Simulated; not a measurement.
# H-terminated Si(111) with 1 oxygen atom in back bonds of a 2×2 cell: bands and core levels, part 2 of 3

Aim: core-level components, unfolded bands and work function of H-terminated Si(111) with 1 oxygen atom in back bonds of a 2×2 cell.

DFT, PBE, plane-wave PAW, scalar-relativistic; PAW set soft_1.

So far: Set-up; Relaxation.

**2. Relaxation (continued)**

Relaxation path:

```csv
step,energy less that of the first step (eV),largest force component (eV/Å)
1,0.0000,21.5484
2,-5.3309,9.4790
3,-7.0564,2.5983
4,-7.4130,0.5381
5,-7.5355,0.2596
6,-7.5912,0.2252
7,-7.6078,0.1638
8,-7.6116,0.0714
9,-7.6119,0.0817
10,-7.6128,0.0190
11,-7.6128,0.0190
```

The run keeps the 2 symmetry operations that it works with, so distortions that break them were not tested.

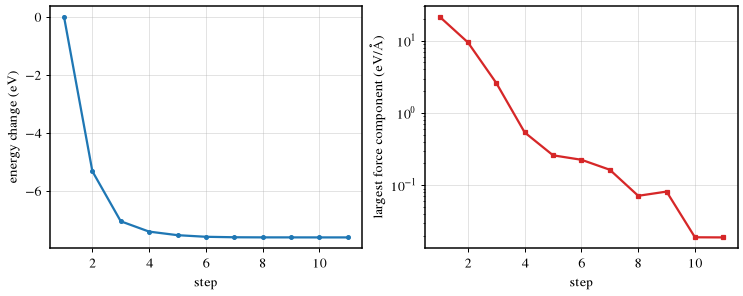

Energy and largest force along the relaxation.

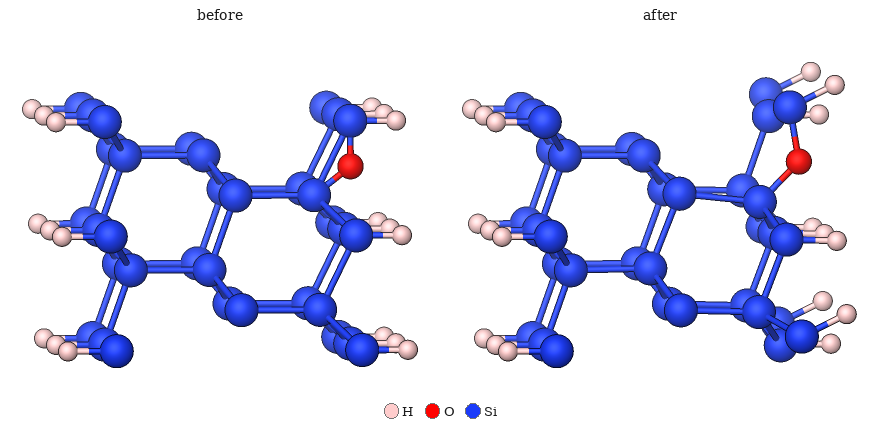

The structure before and after the relaxation, drawn at the same scale.

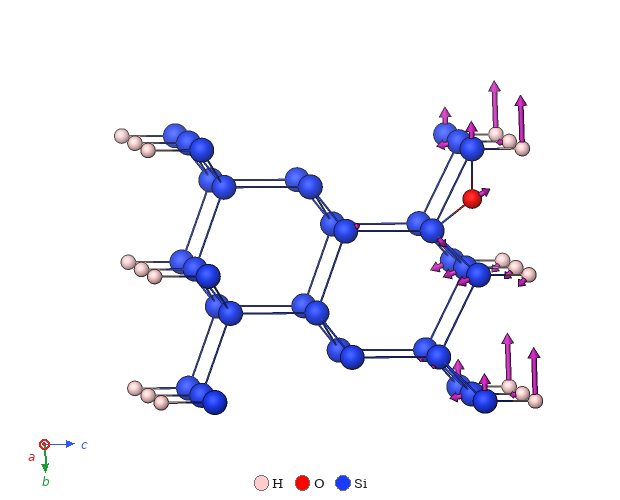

Displacements in the relaxation, exaggerated; the longest in the cell stands for 1.07 Å. Some periodic images of atoms are drawn too.

The atoms that moved most (Å):

```csv
atom,dx,dy,dz,length
H1,0.000,-1.065,-0.036,1.066
Si6,0.000,-0.401,-0.011,0.402
Si8,0.042,0.123,-0.293,0.321
Si9,-0.042,0.123,-0.293,0.321
Si7,0.000,0.055,-0.283,0.288
O5,0.000,-0.138,0.251,0.286
Si10,0.000,0.202,0.173,0.266
H3,0.065,0.164,-0.162,0.239
```

The relaxed structure:

```cif
data_structure
_symmetry_space_group_name_H-M 'P 1'
_symmetry_Int_Tables_number 1
_cell_length_a 7.6792
_cell_length_b 7.6792
_cell_length_c 24.1838
_cell_angle_alpha 90.000
_cell_angle_beta 90.000
_cell_angle_gamma 60.000
_cell_volume 1235.05
loop_
_atom_site_label
_atom_site_type_symbol
_atom_site_fract_x
_atom_site_fract_y
_atom_site_fract_z
_atom_site_occupancy
H1 H 0.08007 0.83987 0.70904 1
H2 H 0.49896 0.00207 0.70431 1
H3 H 0.99610 0.52468 0.70387 1
H4 H 0.47922 0.52468 0.70387 1
O5 O 0.90824 0.18352 0.66461 1
Si6 Si 0.03018 0.93964 0.65346 1
Si7 Si 0.49583 0.00833 0.64221 1
Si8 Si 0.99624 0.51845 0.64177 1
Si9 Si 0.48531 0.51845 0.64177 1
Si10 Si 0.81814 0.36372 0.61623 1
Si11 Si 0.32910 0.34179 0.61014 1
Si12 Si 0.82622 0.84343 0.60775 1
Si13 Si 0.33035 0.84343 0.60775 1
Si14 Si 0.83740 0.32520 0.51683 1
Si15 Si 0.33269 0.33462 0.51267 1
Si16 Si 0.83199 0.83393 0.51115 1
Si17 Si 0.33408 0.83393 0.51115 1
Si18 Si 0.16606 0.16774 0.47976 1
Si19 Si 0.66620 0.16774 0.47976 1
Si20 Si 0.16642 0.66717 0.47949 1
Si21 Si 0.67014 0.65972 0.48051 1
Si22 Si 0.16667 0.16667 0.38223 1
Si23 Si 0.66667 0.16667 0.38223 1
Si24 Si 0.16667 0.66667 0.38223 1
Si25 Si 0.66667 0.66667 0.38223 1
Si26 Si 0.00000 0.00000 0.34982 1
Si27 Si 0.50000 0.00000 0.34982 1
Si28 Si 0.00000 0.50000 0.34982 1
Si29 Si 0.50000 0.50000 0.34982 1
H30 H 0.00000 0.00000 0.28945 1
H31 H 0.50000 0.00000 0.28945 1
H32 H 0.00000 0.50000 0.28945 1
H33 H 0.50000 0.50000 0.28945 1
```

Numbers from this step:

- free energy: -15953.2591 eV
- Fermi energy: 0.1115 eV
- symmetry operations: 2
- gap on the k-mesh: 1.116 eV
- ionisation potential, upper face: 5.011 eV
- upper vacuum level less the lowest empty level (Kohn–Sham affinity): 3.895 eV
- ionisation potential, lower face: 4.727 eV

The relaxation ends 231 meV an atom lower, with a largest force component of 0.019 eV/Å on the free atoms.

**3. Layer-resolved bands, DOS and potential**

This is the main run. States are solved along the surface zone's path and weighed by where they lie along the normal, since photoemission sees the top layers. The cell holds 4 small cells, so the bands are unfolded.

Contents of input.yaml:

```yaml
crystal:
  lattice:
    - [7.6791796437, 0.0, 0.0]
    - [3.8395898218, 6.6503646517, 0.0]
    - [0.0, 0.0, 24.1837769138]
  atoms:
    - { symbol: H, position: [0.0800660869, -0.1601321737, 0.7090408844] }
    - { symbol: H, position: [0.4989649552, 0.0020700896, 0.7043079909] }
    - { symbol: H, position: [-0.0039046807, 0.5246846414, 0.703867776] }
    - { symbol: H, position: [0.4792200393, 0.5246846414, 0.703867776] }
    - { symbol: O, position: [0.9082381953, 0.1835236095, 0.6646067182] }
    - { symbol: Si, position: [0.0301777458, -0.0603554916, 0.6534577348] }
    - { symbol: Si, position: [0.4958327791, 0.0083344418, 0.6422122417] }
    - { symbol: Si, position: [-0.0037594824, 0.5184498734, 0.6417724367] }
    - { symbol: Si, position: [0.485309609, 0.5184498734, 0.6417724367] }
    - { symbol: Si, position: [0.8181389082, 0.3637221835, 0.6162337799] }
    - { symbol: Si, position: [0.3291029164, 0.3417941672, 0.6101390573] }
    - { symbol: Si, position: [0.8262204654, 0.8434275488, 0.607749216] }
    - { symbol: Si, position: [0.3303519858, 0.8434275488, 0.607749216] }
    - { symbol: Si, position: [0.8373994853, 0.3252010294, 0.5168267991] }
    - { symbol: Si, position: [0.332691267, 0.3346174659, 0.5126684765] }
    - { symbol: Si, position: [0.8319898674, 0.833929207, 0.5111468338] }
    - { symbol: Si, position: [0.3340809257, 0.833929207, 0.5111468338] }
    - { symbol: Si, position: [0.1660649085, 0.1677389128, 0.4797603539] }
    - { symbol: Si, position: [0.6661961786, 0.1677389128, 0.4797603539] }
    - { symbol: Si, position: [0.1664157847, 0.6671684305, 0.4794888339] }
    - { symbol: Si, position: [0.6701424349, 0.6597151303, 0.4805132281] }
    - { symbol: Si, position: [0.1666666665, 0.166666667, 0.382229501] }
    - { symbol: Si, position: [0.6666666665, 0.166666667, 0.382229501] }
    - { symbol: Si, position: [0.1666666665, 0.666666667, 0.382229501] }
    - { symbol: Si, position: [0.6666666665, 0.666666667, 0.382229501] }
    - { symbol: Si, position: [0.0, 0.0, 0.349821288] }
    - { symbol: Si, position: [0.5, 0.0, 0.349821288] }
    - { symbol: Si, position: [0.0, 0.5, 0.349821288] }
    - { symbol: Si, position: [0.5, 0.5, 0.349821288] }
    - { symbol: H, position: [0.0, 0.0, 0.289450239] }
    - { symbol: H, position: [0.5, 0.0, 0.289450239] }
    - { symbol: H, position: [0.0, 0.5, 0.289450239] }
    - { symbol: H, position: [0.5, 0.5, 0.289450239] }
kpoints:
  mp_grid: { grid: [3, 3, 1] }
scf:
  occupations: { method: fermi_dirac, width: 0.02 }
  n_extra_bands: 35
hamiltonian:
  xc: pbe
  pseudopotentials: { kind: paw, paw: { folder: soft_1 } }
output:
  forces: true
  write_potential: true
  volumetric_format: []
  dos:
    projected:
      site_lists:
        adsorbate: [0, 4, 1, 2, 3]
        layer_1: [5, 6, 7, 8]
        layer_2: [9, 10, 11, 12]
        layer_3: [13, 14, 15, 16]
        middle: [17, 18, 19, 20]
        other_layers: [21, 22, 23, 24, 25, 26, 27, 28, 29, 30, 31, 32]
    de: 0.05
    e_range: [-30, 12]
    method: { smearing: { sigma: 0.12, scheme: gaussian } }
  eigenstates:
    kpoints:
      - [0.33333333, -0.33333333, 0.0]
      - [0.25, -0.375, 0.0]
      - [0.16666667, -0.41666667, 0.0]
      - [0.08333333, -0.45833333, 0.0]
      - [0.0, 0.5, 0.0]
      - [-0.08333333, 0.45833333, 0.0]
      # [... 29 more points ...]
      - [0.25, 0.5, 0.0]
      - [0.29166667, -0.41666667, 0.0]
    e_range: [-8.0, 6.0]
    unfold:
      supercell_matrix: [[2, 0, 0], [0, 2, 0], [0, 0, 1]]
      layers:
        axis: 3
        edges: [0.12405, 0.425426, 0.425526, 0.575805, 0.575905, 0.874438]
efield:
  axis: 3
  dipole_correction: true
```

The run is started by

```
> dft run input.yaml --threads 4 --pin off --max-ram 11264MiB --backend cpu --events-out ev --progress --plain --runs-dir out
```

Numbers of over 12 decimals in the logs are rounded to 6 here.

Output:

```text
[...]
Crystal: 33 atoms, lattice volume = 1235.050 Å³
Basis set: ecut = 420 eV, 24063 PW (Γ), exchange–correlation on 108×108×324 points (8 copies of the dense FFT grid, shifted against one another)
Bands: 90, of which v1, the nominal top of the filled ones, is band 55 counted from 1 (54 counted from 0)
Symmetry: 2 space group operations
[...]
k-points: 4 of 9 (time reversal used)
[...]
SCF iter   1: F=—  HF=-15959.598598 eV  |F-HF|=—  |Δ(HF+E_count)|=         —  Δρ=4.44e-2  dr2=2.24e1  ethr=3.10e-3  p=0.000 e·Å  D=2.06e-7 V/Å  ΔV_dip=-0.00 eV  dr2_dipole=4.94e-2  V_vac-E_F(+/−)=6.37/6.37 eV  ⟨swp⟩=9.0  Hψ=2265  notcnv=0  defer=63
[...]
SCF iter  11: F=-15953.259125 eV  HF=-15953.259125 eV  |F-HF|=3.79e-9  |Δ(HF+E_count)|=   1.56e-7  Δρ=8.72e-7  dr2=1.55e-8  ethr=9.09e-11  p=-0.080 e·Å  D=-1.18e-2 V/Å  ΔV_dip=0.28 eV  dr2_dipole=4.42e-14  V_vac-E_F(+/−)=4.45/4.17 eV  ⟨swp⟩=27.8  Hψ=4192  notcnv=0
SCF 1 converged in 11 iterations: F = -15953.259125 eV  dr2 = 1.55e-8
[...]
NSCF: frozen V_eff on 37 k-points
efield: sawtooth ramp at fractional position 0.9492 (kept from the solve that this one continues, or follows in the run), width 0.1000; the density the first Hamiltonian is built on has a dipole p = -0.080 e·Å; the dipole correction subtracts the counter field D = -1.18e-2 V/Å, which shifts the + side's vacuum level by +0.28 eV against the − side's; the planar-averaged density in the ramp window peaks in size at 1.5e-6 e/Å³
[...]
SCF converged after 11 iterations
Free energy (F): -15953.259125 eV
[...]
Internal energy: -15953.259125 eV  (E = F + TS)
E sigma→0 (E₀):  -15953.259125 eV
Fermi energy:    0.111731 eV
Dipole field:    D = -0.011756 V/Å  (p = -0.080242 e·Å, saw-weighted, corrected)
Work function:   Φ+ = 4.4521 eV   Φ− = 4.1677 eV
[...]
--- Forces (eV/Å), atoms counted from 1 ---
  atom   1  H      0.00000000    -0.00691256     0.00272970
  atom   2  H     -0.00000000     0.00039622    -0.00054935
  atom   3  H     -0.00144191    -0.00063482    -0.00177582
  atom   4  H      0.00144191    -0.00063482    -0.00177582
  atom   5  O     -0.00000000     0.01891941     0.00032144
  atom   6  Si     0.00000000    -0.00901307    -0.00173087
  atom   7  Si    -0.00000000     0.00084444     0.00215888
  atom   8  Si    -0.00110413    -0.00156229     0.00297663
  atom   9  Si     0.00110413    -0.00156229     0.00297663
  atom  10  Si    -0.00000000     0.00276011     0.00102044
  atom  11  Si     0.00000000    -0.00012045    -0.00443619
  atom  12  Si    -0.00099711    -0.00240599    -0.00104619
  atom  13  Si     0.00099711    -0.00240599    -0.00104619
  atom  14  Si    -0.00000000     0.00210173     0.00109058
  atom  15  Si     0.00000000    -0.00126592     0.00020559
  atom  16  Si     0.00220898     0.00039411     0.00148193
  atom  17  Si    -0.00220898     0.00039411     0.00148193
  atom  18  Si     0.00240396     0.00112981    -0.00260642
  atom  19  Si    -0.00240396     0.00112981    -0.00260642
  atom  20  Si     0.00000000    -0.00120129    -0.00004817
  atom  21  Si    -0.00000000     0.00047632    -0.00220948
  atom  22  Si    -0.04159922     0.07411356    -0.08940358
  atom  23  Si     0.04159922     0.07411356    -0.08940358
  atom  24  Si     0.00000000    -0.00360609    -0.14785879
  atom  25  Si     0.00000000    -0.14797173     0.02859942
  atom  26  Si     0.00000000    -0.00644427     0.84714984
  atom  27  Si    -0.00000000     0.02930311     0.93079818
  atom  28  Si    -0.00563813    -0.00678802     0.80719833
  atom  29  Si     0.00563813    -0.00678802     0.80719833
  atom  30  H     -0.00000000     0.00155256    -0.77292460
  atom  31  H      0.00000000    -0.02192330    -0.76310557
  atom  32  H      0.00625019     0.00680660    -0.77744547
  atom  33  H     -0.00625019     0.00680660    -0.77744547
  max |Σ_I F_I| component: 3.01e-5 eV/Å
--- Band table (eV) ---
  k-point 0: bands = [... 51 lower, -1.0722, -0.9021, -0.5199, -0.4476, 0.6686, 0.7730, 0.8122, 1.1575, ... 31 higher]
  k-point 1: bands = [... 51 lower, -1.5804, -1.4792, -0.9922, -0.5056, 0.8623, 1.1831, 1.6049, 1.6220, ... 31 higher]
  k-point 2: bands = [... 51 lower, -1.6406, -1.4927, -1.2573, -0.8978, 0.9334, 1.4647, 1.5678, 1.6982, ... 31 higher]
  k-point 3: bands = [... 51 lower, -1.6952, -1.6583, -1.5870, -1.1636, 1.5667, 2.0351, 2.1031, 2.2078, ... 31 higher]
```

The job ended after 77 s (4 threads of AMD EPYC 9B45 (Zen 5), shared host; peak memory 4.4 GiB; 4.9 min of CPU time).

Numbers from this step:

```yaml
fermi_energy: 0.1117 eV
zero_of_energy: valence-band maximum
share_of_occupied_states_in_no_projected_shell: 0.0125 of the occupied states in the window
```

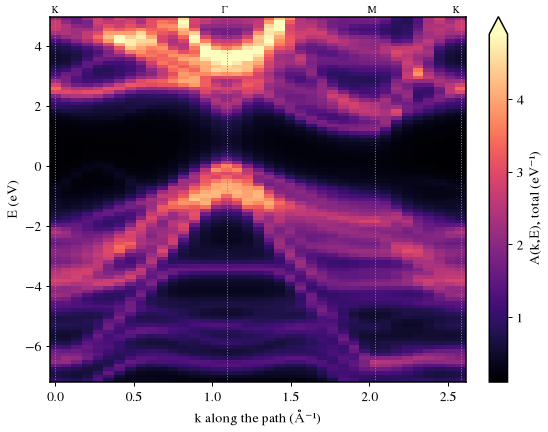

A(k,E), total over k along the path and E. Zero: valence-band maximum.

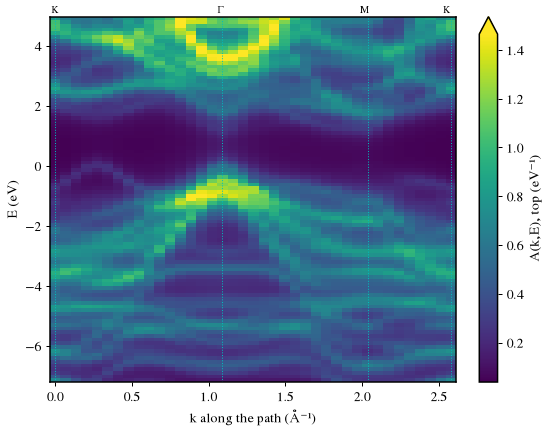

A(k,E), top over k along the path and E. Zero: valence-band maximum.

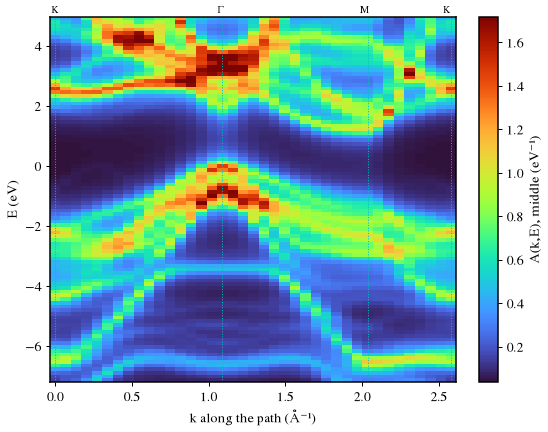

A(k,E), middle over k along the path and E. Zero: valence-band maximum.

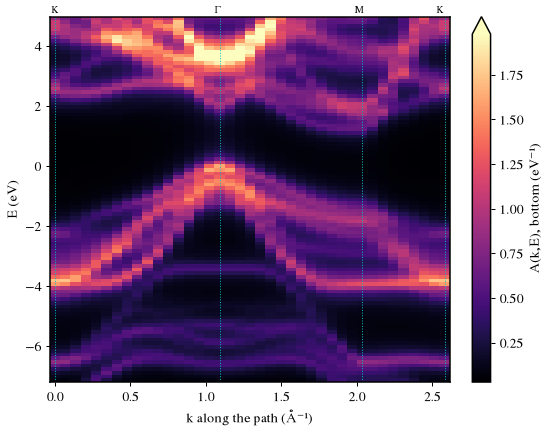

A(k,E), bottom over k along the path and E. Zero: valence-band maximum.

Peaks of A(k,E) at the labelled points: for each region the eleven nearest the zero at most, each over 6 % of that point's highest, less those above the energy where the solved bands run out; weight and spread sum the levels within three half widths or 0.3 eV, so near peaks share levels. Peaks of the spectral function, the first 40 of 118 rows:

```csv
point,weight on,E (eV),A (1/eV),weight near the peak,rms spread of levels (eV)
K,total,-6.52,2.068,1.813,0.177
K,total,-5.3,0.816,0.79,0.293
K,total,-4.32,2.189,2.617,0.324
K,total,-3.86,2.905,3.502,0.336
K,total,-2.86,1.982,2.325,0.378
K,total,-2.22,2.409,2.322,0.283
K,total,-0.74,0.381,0.273,0.25
K,total,2.54,3.385,3.067,0.255
K,total,4.72,2.757,2.8,0.206
K,top,-5.3,0.576,0.703,0.292
K,top,-4.74,0.818,0.798,0.337
K,top,-4.34,0.547,0.727,0.319
K,top,-3.6,0.934,0.93,0.304
K,top,-2.84,0.804,0.702,0.282
K,top,-2.16,0.591,0.513,0.313
K,top,-1.24,0.262,0.263,0.325
K,top,-0.72,0.241,0.215,0.249
K,top,2.56,0.876,0.831,0.281
K,top,4.62,1.044,1.105,0.227
K,top,4.72,1.046,1.084,0.216
K,middle,-6.52,0.912,0.798,0.175
K,middle,-4.34,0.999,0.741,0.201
K,middle,-3.36,0.443,0.569,0.364
K,middle,-2.8,0.665,0.865,0.365
K,middle,-2.2,1.175,0.918,0.179
K,middle,2.54,1.485,1.301,0.242
K,middle,4.74,0.613,0.59,0.198
K,bottom,-6.54,0.811,0.521,0.077
K,bottom,-3.86,1.772,1.703,0.276
K,bottom,-2.26,0.683,0.555,0.241
K,bottom,2.56,1.024,0.934,0.241
K,bottom,4.74,1.099,1.125,0.2
Γ,total,-6.6,1.408,0.929,0.1
Γ,total,-5.88,1.03,1.189,0.278
Γ,total,-5.32,1.31,1.189,0.278
Γ,total,-4.62,0.711,0.373,0.126
Γ,total,-3.42,1.515,1.085,0.242
Γ,total,-0.78,4.16,4.526,0.262
Γ,total,-0.06,3.756,3.841,0.259
Γ,total,2.04,2.386,2.707,0.302
```

The DOS has structure finer than the step of the table below, so its rows give means over 2 eV, whole bins alone (the curve runs from -21.9 to 4.68 eV). Peaks (eV: height): total -2.7: 23.9, 2.8: 20.8, 3.6: 23.8, 4.3: 34.6; Si 3p -2.7: 19.7, -1.6: 17.4, -1.2: 17.2, 4.3: 17.8; Si 3s -9.6: 8.62, -9.3: 8.48, -8.7: 6.23, -6.5: 7.57; H 1s -6.5: 1.69, -5.4: 1.83, -3.9: 3.54, -2.7: 2.34; O 2p -9.9: 0.779, -5.3: 1.66, -4.6: 3.23, -2.6: 0.689.

DOS against E, zero at the valence-band maximum; means over each step; values in states/eV/cell:

```csv
E (eV),total,Si 3p,Si 3s,H 1s,O 2p,O 2s
-20,1.00,0.149,0.103,0.00105,0.0138,0.726
-18,0,0,0,0,0,0
-16,0,0,0,0,0,0
-14,0,0,0,0,0,0
-12,0.748,0.0949,0.626,0.0151,0.00316,9.9e-4
-10,7.21,1.63,5.03,0.258,0.231,0.00909
-8,6.46,1.89,3.77,0.470,0.252,0.0259
-6,8.65,3.96,3.07,0.911,0.566,0.0320
-4,11.3,7.65,1.04,1.53,0.959,0.0130
-2,17.1,14.9,0.629,0.906,0.403,0.0125
0,2.51,2.28,0.0367,0.0249,0.107,0.00361
2,10.4,5.87,2.38,0.376,0.0628,0.0356
```

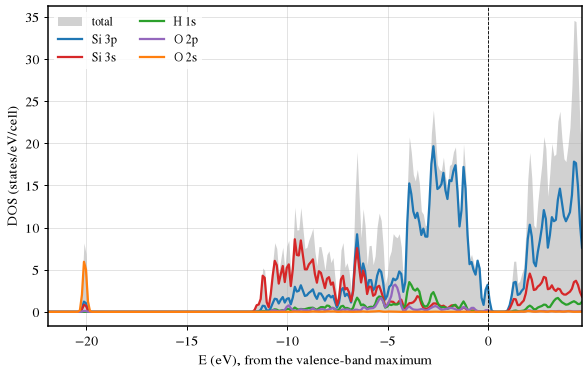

DOS, plotted against E.

This run's widths, added to any smearing of the DOS itself: Gaussian 0.6 eV, Lorentzian 0.1 eV plus 0.05 an eV of depth. Intensity against binding energy, zero at the valence-band maximum; values in % of the maximum within 13 eV:

```csv
binding energy (eV),21.2 eV,150 eV,1253.6 eV,1486.7 eV,9251.7 eV
0,7.53,14.3,8.45,7.42,2.30
2,47.6,82.4,60.3,53.8,20.6
4,71.7,71.5,48.8,45.0,25.6
6,44.5,58.3,71.3,69.6,61.6
8,26.6,42.8,72.5,71.9,68.3
10,22.3,43.0,85.7,85.5,84.6
12,-,5.02,11.1,11.1,11.1
14,-,1.56,2.42,2.38,2.13
16,-,1.62,1.83,1.75,1.29
18,-,4.40,3.92,3.63,2.00
20,-,49.6,41.1,37.8,18.3
```

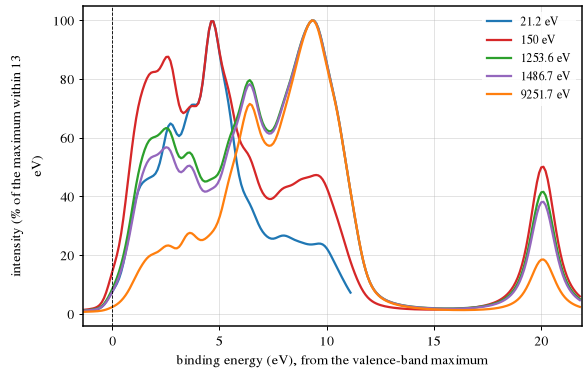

Intensity against binding energy.

(Continued in part 3 of 3.)

[Logs are printed without paths, hosts, clocks, repeated set-up lines and the standing remarks that a program may print on its own settings, such as how far it seeks lower states.]

[Hosts, paths, dates, database ids (printed as entryN), source tags and the programs' standing remarks are cut or masked in the printed files.]

[Maps of the electrostatic potential energy from the program leave out the sawtooth potential of an applied field or a dipole correction, so their vacuum need not be flat; work functions include it.]
